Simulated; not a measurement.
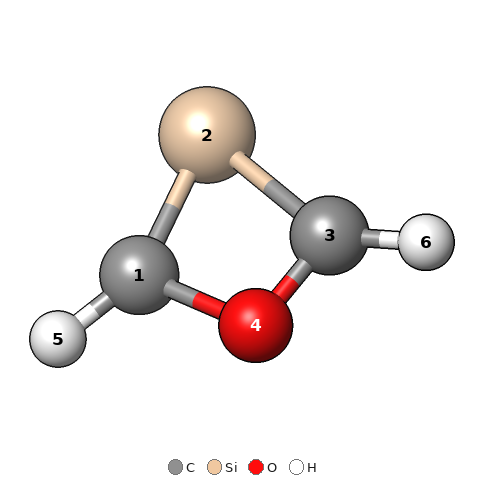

Numbered structure. Computed geometry: PBE0-D4/def2-TZVP optimisation. No frequency run is at hand to confirm it as a minimum.

What are the angles Si2–C1–O4, Si2–C1–H5, O4–C1–H5, C1–Si2–C3, Si2–C3–O4, Si2–C3–H6, O4–C3–H6, C1–O4–C3?

| angle | degrees |
| --- | --- |
| Si2–C1–O4 | 100.5 |
| Si2–C1–H5 | 149.4 |
| O4–C1–H5 | 110.1 |
| C1–Si2–C3 | 65.7 |
| Si2–C3–O4 | 98.9 |
| Si2–C3–H6 | 147.3 |
| O4–C3–H6 | 113.8 |
| C1–O4–C3 | 94.8 |

Run time: the PBE0-D4/def2-TZVP run behind this (6 atoms in its input) took 31 s on 2 threads of Arm Neoverse V1. The host was shared, so the time is rough. The program was a development build.
